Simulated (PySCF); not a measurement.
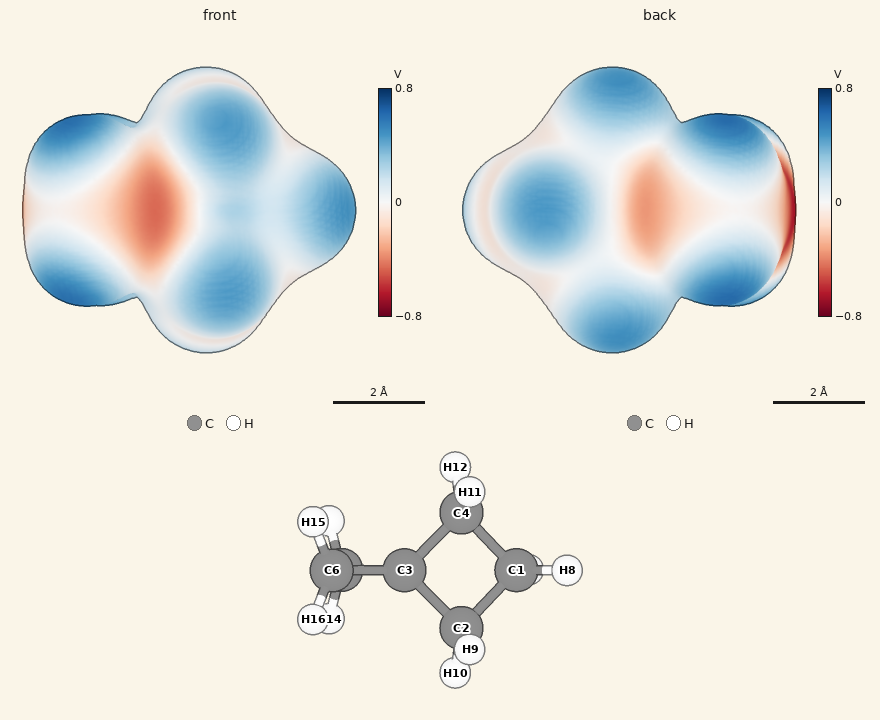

Figure. C₆H₁₀ (spirohexane). The electrostatic potential painted on the density surface at 0.002 e/bohr³, seen from the front and from behind; the colour scale runs from red (negative) to blue (positive). The bare structure is drawn below in the same view.

Geometry: PBE0-D3(BJ)/def2-SVP.

The calculation used PBE0/pcSseg-1, SCF density, gas phase, non-relativistic in PySCF 2.14.0.

The calculation's input:

```
{"job": {"kind": "nmr", "xc": "PBE0", "basis": "pcSseg-1"}, "charge": 0, "multiplicity": 1}
C      1.774317    -0.287761    -0.021923
C      0.680848    -0.412734     1.062233
C     -0.318292     0.110976     0.034451
C      0.821956     0.598035    -0.855544
C     -1.526857    -0.628603    -0.443037
C     -1.670565     0.701646     0.246214
H      1.970716    -1.251128    -0.515297
H      2.737063     0.150154     0.279669
H      0.831367     0.294763     1.893543
H      0.493180    -1.413770     1.480759
H      1.023562     1.672966    -0.720518
H      0.744570     0.386415    -1.933344
H     -1.710116    -0.673028    -1.521064
H     -1.828006    -1.527504     0.103727
H     -1.951559     1.568486    -0.359582
H     -2.071028     0.714994     1.264444
```

Run with:

```sh
OMP_NUM_THREADS=1 python probes_run.py task.json out
```

Q: Which sites attract a positive test charge, and which a negative one?

A: A positive charge is drawn to the negative regions and a negative charge to the positive ones. The most negative region (about −0.6 V) lies over C5 and C6, the most positive (about +0.6 V) over H13, H14, H15 and H16.

The PBE0/pcSseg-1 NMR shielding run behind this (16 atoms in its input) took 19 s (wall time) on one thread of Arm Neoverse V1, with a peak memory of 0.88 GiB. The host was shared with other jobs, which can slow a run.
